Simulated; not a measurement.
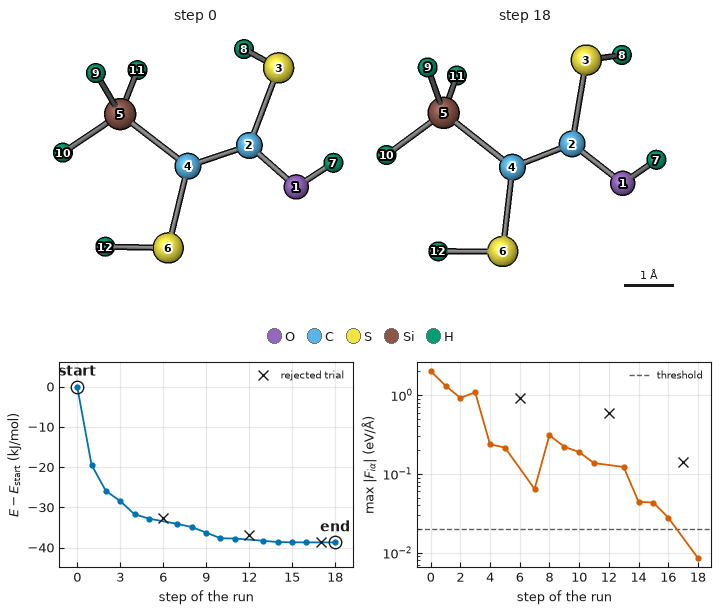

First and last geometry of a relaxation of C$_{2}$H$_{6}$OS$_{2}$Si, with the history of the run. Style: ball-and-stick. Shown from a free direction.

The run was meant to prepare an end point of a later path (hydrogen shift) calculation, from a guessed geometry; whether the relaxed structure still is that end point isn't judged here.

All numbers below come from RKS PBE0-D4/def2-SVP. Settings: no spin polarisation; force threshold 0.02 eV/Å; at most 50 steps.

What do the curves and the structures tell?

It converged. The largest move after the best rigid fit is that of H8, 1.03 Å. By element the largest moves are H 1.03 Å, S 0.49 Å, O 0.26 Å, C 0.16 Å, Si 0.12 Å. Near-neighbour distances that change, for instance: S3–Si5 3.495 → 3.252 Å, C4–Si5 1.830 → 1.878 Å, S3–H8 1.403 → 1.357 Å, C2–S3 1.730 → 1.773 Å. Among the angles between lasting bonds that change: O1–C2–S3 111.0° → 117.5°, Si5–C4–S6 115.2° → 121.5°, S3–C2–C4 127.0° → 121.0°. Among other motions, groups turn about C2–S3 by about 75°. The energy falls by 38.7 kJ/mol in 15 accepted moves (18 points after the start). Largest force component: 2 eV/Å at the start, 0.0086 eV/Å at the end. The line search rejected the trial steps at points 6, 12, 17 of the run, counted from 0. Cost: 90 s on 2 threads of Arm Neoverse V1 (shared host), peak memory 0.33 GiB.
